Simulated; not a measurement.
**Li2MgAl2Cu9Si2: density-of-states calculation**

- system: Li2MgAl2Cu9Si2 (P1, 16 atoms in the cell)
- method: DFT PBE, scalar-relativistic, plane waves, PAW, no spin polarisation

The structure was built on a prototype by a generator; it need not be a known phase. It belongs to a series of runs on one base structure; here: elements placed on the hcp lattice at random, relaxed. Figures and captions count atoms from 1; the log counts them from 0 in places.

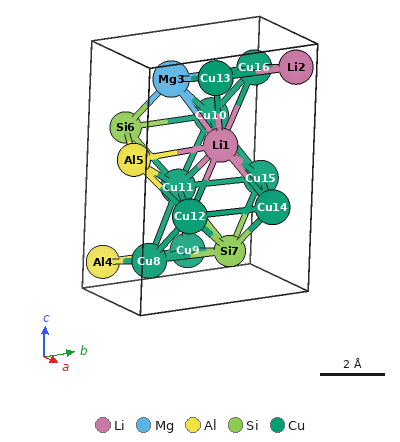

Fig. 1: The structure as given in the input (ball-and-stick view of the cell of the calculation, set on other vectors, seen slightly off an axis; atoms are numbered from 1 in the order of the input). An atom can appear more than once, as a periodic image.

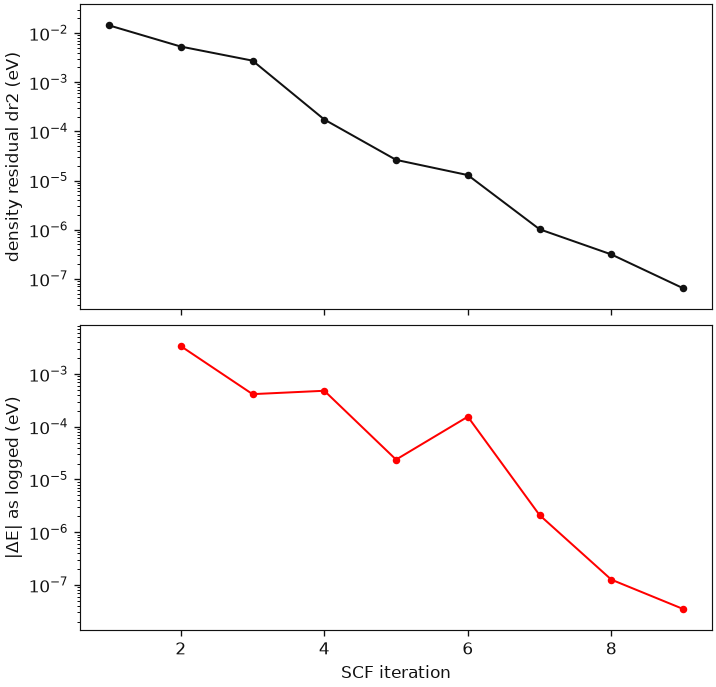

Fig. 2: Convergence of the self-consistent field: density residual dr2 and size of the energy change against the SCF iteration. The residual falls at every step.

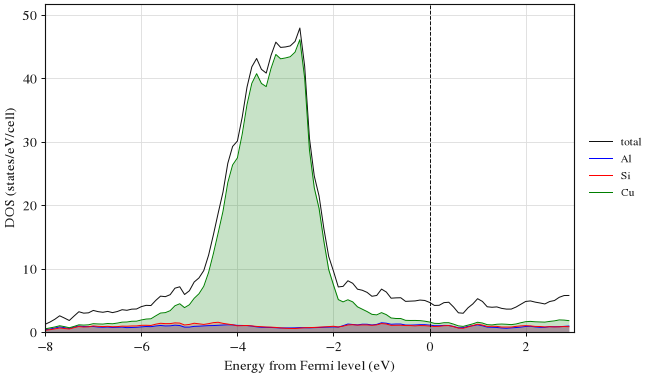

Fig. 3: Density of states (projected on Löwdin-orthogonalised atomic shells), with energies from the Fermi level. There are states at the Fermi level: a metal at this level of theory.

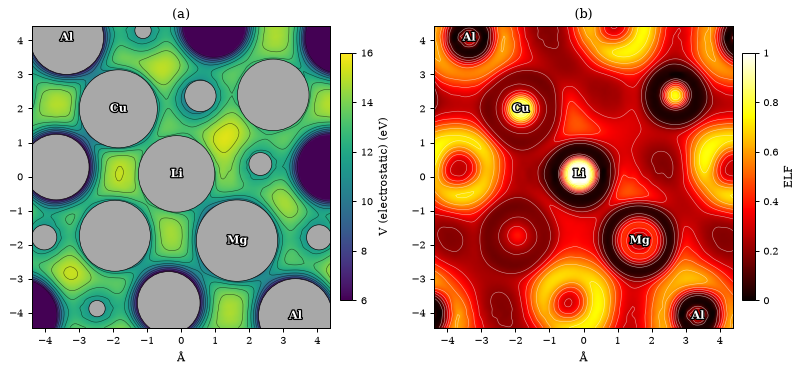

Fig. 4: (a) electrostatic potential energy of an electron; (b) electron localisation function on the (11̄0) plane of the conventional cell. Grey discs, where drawn, cover atomic cores. Atoms in the plane: Li, Mg, Al and Cu. The strong features right at Li and Cu lie inside the PAW spheres (semicore, d or f shells) and say nothing about bonding. Outside the cores the potential energy rises away from the atoms and is highest about 1.7 Å from the nearest atoms; outside the discs it spans about 9 eV, and its zero is arbitrary. In a PAW calculation such maps are meaningful between the atoms, not at the nuclei.

These pictures come from the run below.

The input
```yaml
crystal:
  lattice:
    - [1.996818, -4.644769, 0.270479]
    - [3.27135, 5.365609, 0.128502]
    - [0.68395, -0.141805, 8.044804]
  atoms:
    - { symbol: Li, position: [0.2244469033, 0.561365712, 0.5970615414] }
    - { symbol: Li, position: [0.7869128003, 0.9235425372, 0.8986451259] }
    - { symbol: Mg, position: [0.7433209193, 0.3423452956, 0.8564146184] }
    - { symbol: Al, position: [0.2042797856, 0.0692025146, 0.1144477793] }
    - { symbol: Al, position: [0.700650651, 0.0489303842, 0.5864616113] }
    - { symbol: Si, position: [0.2904008028, 0.1858117919, 0.6430062672] }
    - { symbol: Si, position: [0.2684189095, 0.6594844549, 0.1527690956] }
    - { symbol: Cu, position: [0.7794895302, 0.1837719684, 0.1588081307] }
    - { symbol: Cu, position: [0.7188340357, 0.569431507, 0.1136072426] }
    - { symbol: Cu, position: [0.7955751723, 0.6975468128, 0.6416394162] }
    - { symbol: Cu, position: [0.7731984375, 0.4293122482, 0.4067371585] }
    - { symbol: Cu, position: [0.2063252527, 0.3114495546, 0.3592082325] }
    - { symbol: Cu, position: [0.3068536264, 0.4457829377, 0.9011215062] }
    - { symbol: Cu, position: [0.6916137972, 0.8079934428, 0.3456297243] }
    - { symbol: Cu, position: [0.2675020449, 0.9221282761, 0.3938994314] }
    - { symbol: Cu, position: [0.2350279662, 0.839883142, 0.8538263003] }
basis:
  ecutwfc: 420
kpoints:
  mp_grid: { grid: [8, 7, 4] }
hamiltonian:
  xc: pbe
scf:
  occupations: { method: gaussian, width: 0.1 }
  n_extra_bands: 8
output:
  forces: true
  stress: true
  eigenvalues: true
  populations: true
  dos:
    method: { smearing: { sigma: 0.1, scheme: gaussian } }
    projected: true
    de: 0.02
  write_density: true
  write_potential: true
  elf: true
  volumetric_format: npy
```

Launched with:
```bash
dft run input.yaml --threads 4 --pin off --max-ram 9216MiB --backend cpu --events-out ev --progress --plain --runs-dir out
```

What the program printed
```
scf.n_extra_bands = 8 over 101 filled bands (N_el = 201.0): the run solves 109 bands
Engine: dft, aarch64-unknown-linux-gnu
Pseudopotentials: kind: paw
Pseudopotential: Li, paw, valence charge 3, recommended cutoff 420 eV (normal), Li.paw
Pseudopotential: Mg, paw, valence charge 10, recommended cutoff 420 eV (normal), Mg.paw
Pseudopotential: Al, paw, valence charge 3, recommended cutoff 420 eV (normal), Al.paw
Pseudopotential: Si, paw, valence charge 4, recommended cutoff 420 eV (normal), Si.paw
Pseudopotential: Cu, paw, valence charge 19, recommended cutoff 420 eV (normal), Cu.paw
Functional definition: PBE
  parameter kappa = 0.804
  parameter beta = 0.06672455060314922
  exchange = pbe_x(kappa = kappa, mu = beta*pi^2/3)
  correlation = pbe_c(beta = beta)
Crystal: 16 atoms, lattice volume = 206.941 Å³
Basis set: ecut = 420 eV, 4063 PW (Γ), exchange–correlation on 72×90×108 points (8 copies of the dense FFT grid, shifted against one another)
Bands: 109, of which v1, the nominal top of the filled ones, is band 101 counted from 1 (100 counted from 0)
Symmetry: 1 space group operations
Space group: P1 (ITA 1), of the structure as read, at distance tolerance 5.9e-5 Å
k-points: 114 of 224 (time reversal used)
Non-local potential: Li, projectors of the file, l = 0: 3, l = 1: 2, l = 2: 1
Non-local potential: Mg, projectors of the file, l = 0: 3, l = 1: 2, l = 2: 1
Non-local potential: Al, projectors of the file, l = 0: 2, l = 1: 2, l = 2: 1
Non-local potential: Si, projectors of the file, l = 0: 2, l = 1: 2, l = 2: 2
Non-local potential: Cu, projectors of the file, l = 0: 3, l = 1: 2, l = 2: 3, l = 3: 1
PAW form: soft (Blöchl's): semilocal exchange-correlation on the pseudo side does not see the compensation charge
PAW one-centre angular grid: Li, 110 points (default); XC on 64 Gauss nodes
PAW one-centre angular grid: Mg, 110 points (default); XC on 64 Gauss nodes
PAW one-centre angular grid: Al, 110 points (default); XC on 64 Gauss nodes
PAW one-centre angular grid: Si, 110 points (default); XC on 64 Gauss nodes
PAW one-centre angular grid: Cu, 590 points (default); XC on 64 Gauss nodes
Initial density: superposition of atomic densities (neutral atoms: chi_scale 0, normalization atom), corrected by the library's trained network
Initial wavefunctions: pseudopotential atomic-orbital guess
Functional: x = pbe(κ = 0.804, μ = 0.2195149727645171), c = pbe(β = 0.06672455060314922)
SCF iter   1: F=—  HF=-64308.000915 eV  |F-HF|=—  |Δ(HF+E_count)|=         —  Δρ=2.36e-3  dr2=1.43e-2  ethr=1.77e-3  ⟨swp⟩=5.1  Hψ=41499  notcnv=0
preconditioner: auto → Kerker (q_TF=auto, 2.715 Å⁻¹)  [metal: Δε(μ)=0.005 eV  Ē_g=5.609 eV  σ=0.100 eV  W_gap=0.03  n_scr=72 (ndim 8)  ℏωp=27.9 eV  f_vac=0.000  D(μ)=4.68/eV (n_scr^D=30)]
SCF iter   2: F=—  HF=-64308.004296 eV  |F-HF|=—  |Δ(HF+E_count)|=   3.38e-3  Δρ=1.18e-3  dr2=5.30e-3  ethr=7.12e-6  ⟨swp⟩=2.0  Hψ=21958  notcnv=0
SCF iter   3: F=—  HF=-64308.003880 eV  |F-HF|=—  |Δ(HF+E_count)|=   4.15e-4  Δρ=9.90e-4  dr2=2.74e-3  ethr=2.63e-6  ⟨swp⟩=2.0  Hψ=18138  notcnv=0
SCF iter   4: F=—  HF=-64308.003399 eV  |F-HF|=—  |Δ(HF+E_count)|=   4.81e-4  Δρ=1.78e-4  dr2=1.74e-4  ethr=1.37e-6  ⟨swp⟩=2.0  Hψ=17918  notcnv=0
SCF iter   5: F=—  HF=-64308.003376 eV  |F-HF|=—  |Δ(HF+E_count)|=   2.38e-5  Δρ=9.21e-5  dr2=2.63e-5  ethr=8.65e-8  ⟨swp⟩=2.0  Hψ=18678  notcnv=0
SCF iter   6: F=—  HF=-64308.003530 eV  |F-HF|=—  |Δ(HF+E_count)|=   1.55e-4  Δρ=9.01e-5  dr2=1.29e-5  ethr=1.31e-8  ⟨swp⟩=2.0  Hψ=19745  notcnv=0
SCF iter   7: F=—  HF=-64308.003528 eV  |F-HF|=—  |Δ(HF+E_count)|=   2.11e-6  Δρ=1.51e-5  dr2=1.02e-6  ethr=6.41e-9  ⟨swp⟩=2.0  Hψ=18076  notcnv=0
SCF iter   8: F=—  HF=-64308.003528 eV  |F-HF|=—  |Δ(HF+E_count)|=   1.26e-7  Δρ=9.94e-6  dr2=3.14e-7  ethr=5.06e-10  ⟨swp⟩=2.0  Hψ=18357  notcnv=0
SCF iter   9: F=-64308.003528 eV  HF=-64308.003528 eV  |F-HF|=8.19e-8  |Δ(HF+E_count)|=   3.50e-8  Δρ=5.99e-6  dr2=6.45e-8  ethr=4.98e-11  ⟨swp⟩=10.0  Hψ=90551  notcnv=0
SCF 1 converged in 9 iterations: F = -64308.003528 eV  dr2 = 6.45e-8
  greatest PAW one-centre occupation: 1.000 electrons in one spin orbital (limit 2), on the Cu atom at site 10 (counted from 0), in its partial waves of l = 0
SCF converged after 9 iterations
Free energy (F): -64308.003528 eV
Harris-Foulkes:  -64308.003528 eV  (|F-HF|=8.19e-8)
Internal energy: -64307.980161 eV  (E = F + TS)
E sigma→0 (E₀):  -64307.991844 eV
Entropy (-TS):   -0.023367 eV (-1.460 meV/atom)
Fermi energy:    12.484508 eV
--- Per-component energies (eV) ---
  E_band       = -4333.353842
  E_kinetic    = 2948.852681
  E_local      = -49461.595230  (includes V_loc(G=0)·N_el)
  E_nonlocal   = 3599.934823
  E_hartree    = 21981.126514
  E_xc         = -1049.672579
  E_vxc        = -1261.232576  (∫ρ·V_xc dr)
  E_paw        = -17254.389264  (= ΣΔE_a)
  E_vpaw       = -4121.547292  (= ΣTr[D̂ρ^β])
  E_aug_tail   = 0.002564  (compensation charges beyond the density's cutoff)
  E_ewald      = -25072.239670
  E_smearing   = -0.023367  (= −TS)
  E_closure    = -0.000000  (closes the sum)
  Σ components = -64308.003528   (vs F -64308.003528, Δ=0.00e0)
--- Forces (eV/Å), atoms counted from 1 ---
  atom   1  Li     0.00621458    -0.00053883     0.00743402
  atom   2  Li     0.00974536    -0.01579553     0.00802346
  atom   3  Mg     0.00064046     0.02611697     0.03579414
  atom   4  Al     0.02833359    -0.01286652     0.00469601
  atom   5  Al    -0.03986412    -0.02791946    -0.02944572
  atom   6  Si     0.01701380     0.00828434     0.02932421
  atom   7  Si    -0.00251546     0.02146785    -0.00427564
  atom   8  Cu    -0.01415327     0.00885404    -0.01210229
  atom   9  Cu     0.00558196    -0.00963641    -0.01196709
  atom  10  Cu     0.01587988     0.00360761     0.00087623
  atom  11  Cu    -0.02095112    -0.00402907    -0.02806702
  atom  12  Cu    -0.00981678    -0.02017055     0.00055764
  atom  13  Cu    -0.00449855    -0.00471970     0.00821607
  atom  14  Cu     0.00461266     0.01461301     0.01713007
  atom  15  Cu     0.02305412     0.00417724    -0.02480154
  atom  16  Cu    -0.01924697     0.00856414    -0.00145807
  max |Σ_I F_I| component: 6.55e-5 eV/Å
--- Stress (GPa, compression-positive) ---
        0.170340       0.342234       0.254853
        0.342234      -0.586781       0.047970
        0.254853       0.047970       0.578366
  P = ⅓ Tr σ = 0.0540 GPa (0.540 kbar)
--- Band table (eV; the first three rows and the last of 114) ---
  k-point 0: bands = ["-100.6385", "-100.6195", "-100.5980", "-100.5364", "-100.5318", "-100.5304", "-100.5260", "-100.4805", "-100.4079", "-62.8022", "-58.0550", "-58.0468", "-58.0056", "-57.9936", "-57.9894", "-57.9832", "-57.9784", "-57.9688", "-57.9544", "-57.9463", "-57.9399", "-57.9341", "-57.9250", "-57.9126", "-57.9123", "-57.9015", "-57.9001", "-57.8730", "-57.8626", "-57.8509", "-57.8453", "-57.8431", "-57.8345", "-57.8249", "-57.7782", "-57.7624", "-57.7137", "-32.9970", "-32.9493", "-29.5719", "-29.5578", "-29.5466", "1.7317", "3.0505", "5.1922", "5.9962", "6.8077", "6.9827", "7.2672", "7.7590", "7.9532", "8.0444", "8.1487", "8.1805", "8.2249", "8.2918", "8.3026", "8.4222", "8.4444", "8.5980", "8.6461", "8.6755", "8.7091", "8.7703", "8.8093", "8.9019", "8.9391", "8.9997", "9.0553", "9.1317", "9.1605", "9.2227", "9.2929", "9.3512", "9.4140", "9.4483", "9.4834", "9.4925", "9.5619", "9.5864", "9.5885", "9.6429", "9.6991", "9.7426", "9.7682", "9.7729", "9.8062", "9.8764", "9.9151", "10.0075", "10.0167", "10.2563", "10.2788", "10.3789", "10.5191", "10.6331", "10.9391", "11.2042", "11.3566", "11.5616", "11.9019", "12.2989", "12.8802", "13.2533", "13.6724", "14.0982", "14.8416", "15.1147", "15.6682"]
  k-point 1: bands = ["-100.6385", "-100.6195", "-100.5980", "-100.5364", "-100.5318", "-100.5304", "-100.5260", "-100.4805", "-100.4079", "-62.8022", "-58.0550", "-58.0468", "-58.0056", "-57.9936", "-57.9894", "-57.9832", "-57.9784", "-57.9688", "-57.9544", "-57.9463", "-57.9399", "-57.9341", "-57.9250", "-57.9125", "-57.9123", "-57.9015", "-57.9002", "-57.8730", "-57.8625", "-57.8508", "-57.8458", "-57.8428", "-57.8345", "-57.8248", "-57.7782", "-57.7624", "-57.7137", "-32.9970", "-32.9493", "-29.5719", "-29.5578", "-29.5466", "1.8354", "2.7813", "5.5374", "6.0442", "6.8822", "6.9793", "7.2551", "7.6712", "7.8514", "7.9325", "8.0633", "8.1574", "8.2064", "8.2553", "8.3732", "8.4235", "8.5022", "8.5888", "8.6508", "8.6915", "8.7095", "8.7677", "8.8203", "8.8919", "8.9690", "9.0052", "9.0803", "9.1504", "9.1878", "9.2524", "9.2996", "9.3341", "9.3780", "9.4049", "9.4609", "9.5008", "9.5107", "9.5643", "9.6015", "9.6512", "9.6653", "9.7305", "9.7894", "9.8014", "9.8282", "9.8743", "9.9691", "9.9963", "10.0609", "10.1732", "10.2928", "10.3835", "10.4946", "10.7133", "10.8547", "11.0492", "11.2616", "11.4260", "11.8077", "12.4434", "12.7924", "13.4811", "14.2039", "14.3582", "14.6857", "15.2186", "15.5325"]
  k-point 2: bands = ["-100.6385", "-100.6195", "-100.5980", "-100.5364", "-100.5318", "-100.5304", "-100.5260", "-100.4805", "-100.4079", "-62.8022", "-58.0550", "-58.0468", "-58.0056", "-57.9936", "-57.9894", "-57.9832", "-57.9784", "-57.9688", "-57.9544", "-57.9463", "-57.9398", "-57.9341", "-57.9250", "-57.9125", "-57.9123", "-57.9015", "-57.9002", "-57.8730", "-57.8625", "-57.8507", "-57.8463", "-57.8425", "-57.8346", "-57.8247", "-57.7782", "-57.7624", "-57.7137", "-32.9970", "-32.9493", "-29.5719", "-29.5578", "-29.5466", "2.0099", "2.4742", "5.7838", "6.2932", "6.8119", "7.1185", "7.2067", "7.4638", "7.7018", "7.8980", "8.0057", "8.1235", "8.1787", "8.2340", "8.3977", "8.4400", "8.5331", "8.6004", "8.6695", "8.6821", "8.7139", "8.7827", "8.8549", "8.8875", "8.9620", "9.0176", "9.1013", "9.1522", "9.2103", "9.2696", "9.3018", "9.3103", "9.3479", "9.4228", "9.4565", "9.4686", "9.5201", "9.5744", "9.6061", "9.6396", "9.6794", "9.7520", "9.7842", "9.8067", "9.8286", "9.8708", "9.8949", "10.0194", "10.0883", "10.1293", "10.2518", "10.4678", "10.5617", "10.6131", "10.7251", "10.9125", "10.9660", "11.4991", "12.0856", "12.7237", "12.8434", "13.2489", "13.9725", "14.5480", "14.9825", "15.5258", "15.7665"]
  k-point 113: bands = ["-100.6385", "-100.6195", "-100.5979", "-100.5363", "-100.5318", "-100.5301", "-100.5264", "-100.4805", "-100.4079", "-62.8022", "-58.0550", "-58.0468", "-58.0057", "-57.9935", "-57.9892", "-57.9828", "-57.9770", "-57.9687", "-57.9517", "-57.9498", "-57.9398", "-57.9341", "-57.9235", "-57.9126", "-57.9114", "-57.9015", "-57.8955", "-57.8785", "-57.8616", "-57.8509", "-57.8480", "-57.8437", "-57.8345", "-57.8256", "-57.7782", "-57.7625", "-57.7136", "-32.9969", "-32.9493", "-29.5720", "-29.5580", "-29.5466", "2.8404", "3.0857", "4.5208", "5.1136", "6.5872", "6.8533", "7.1818", "7.2307", "7.6820", "7.9047", "7.9634", "8.1120", "8.2105", "8.2832", "8.3718", "8.4079", "8.5083", "8.5827", "8.6167", "8.6563", "8.7269", "8.7841", "8.8181", "8.8662", "8.9183", "8.9856", "9.0194", "9.0732", "9.1389", "9.1724", "9.2100", "9.2299", "9.2667", "9.3412", "9.3559", "9.4031", "9.4364", "9.5219", "9.5329", "9.6134", "9.6399", "9.6916", "9.7413", "9.7863", "9.8153", "9.8679", "9.9168", "9.9690", "10.0232", "10.1722", "10.2104", "10.3002", "10.5284", "10.8353", "11.0165", "11.4067", "11.6946", "11.8994", "12.2694", "13.0773", "13.4720", "14.0771", "14.3957", "15.0121", "15.3766", "15.9708", "16.0786"]
--- Löwdin populations: 16 sites ---
  site symbol       q [e]
     0     Li      2.5550
     1     Li      2.5190
     2     Mg      8.8791
     3     Al      4.0944
     4     Al      3.9804
     5     Si      4.7983
     6     Si      4.7724
     7     Cu     18.5904
     8     Cu     18.5819
     9     Cu     18.6898
    10     Cu     18.5722
    11     Cu     18.5314
    12     Cu     18.6988
    13     Cu     18.5967
    14     Cu     18.5473
    15     Cu     18.6153
  spilling = 0.009838 (of n_electrons = 201.000000)
```

File populations.tsv
```
# site	symbol	l	j	q
# orbitals = lowdin
# n_electrons = 201.000000
# spilling = 0.009838
0	Li	0_1S	-	1.953912
0	Li	0_2S	-	0.601055
1	Li	0_1S	-	1.956981
1	Li	0_2S	-	0.562028
2	Mg	0_2S	-	1.992370
2	Mg	0_3S	-	0.887117
2	Mg	1_2P	-	5.999662
3	Al	0_3S	-	1.255658
3	Al	1_3P	-	2.838783
4	Al	0_3S	-	1.173559
4	Al	1_3P	-	2.806847
5	Si	0_3S	-	1.453602
5	Si	1_3P	-	3.344694
6	Si	0_3S	-	1.485325
6	Si	1_3P	-	3.287109
7	Cu	0_3S	-	1.992887
7	Cu	0_4S	-	0.839058
7	Cu	1_3P	-	5.998092
7	Cu	2_3D	-	9.760353
8	Cu	0_3S	-	1.992757
8	Cu	0_4S	-	0.836420
8	Cu	1_3P	-	5.998082
8	Cu	2_3D	-	9.754639
9	Cu	0_3S	-	1.993111
9	Cu	0_4S	-	0.923198
9	Cu	1_3P	-	5.998035
9	Cu	2_3D	-	9.775494
10	Cu	0_3S	-	1.993663
10	Cu	0_4S	-	0.825158
10	Cu	1_3P	-	5.998226
10	Cu	2_3D	-	9.755128
11	Cu	0_3S	-	1.991489
11	Cu	0_4S	-	0.791145
11	Cu	1_3P	-	5.997531
11	Cu	2_3D	-	9.751219
12	Cu	0_3S	-	1.993236
12	Cu	0_4S	-	0.934472
12	Cu	1_3P	-	5.997980
12	Cu	2_3D	-	9.773088
13	Cu	0_3S	-	1.992124
13	Cu	0_4S	-	0.846295
13	Cu	1_3P	-	5.997824
13	Cu	2_3D	-	9.760470
14	Cu	0_3S	-	1.991883
14	Cu	0_4S	-	0.804326
14	Cu	1_3P	-	5.997829
14	Cu	2_3D	-	9.753232
15	Cu	0_3S	-	1.992471
15	Cu	0_4S	-	0.865961
15	Cu	1_3P	-	5.997930
15	Cu	2_3D	-	9.758968
```

Results in brief

```csv
quantity,value
outcome,converged
space group (tolerance 0.01 Å),P1 (1)
electrons treated,201
free energy,−64308.0035 eV
Fermi energy,12.485 eV
gap on the k-point mesh,none (metallic)
pressure,0.05 GPa
largest force (length of the vector),0.057 eV/Å
hardware,"4 threads of Arm Neoverse V2, 24 GiB of memory available, shared host"
wall time,1.9 min (CPU time 7.4 min)
peak memory,2.1 GiB
```
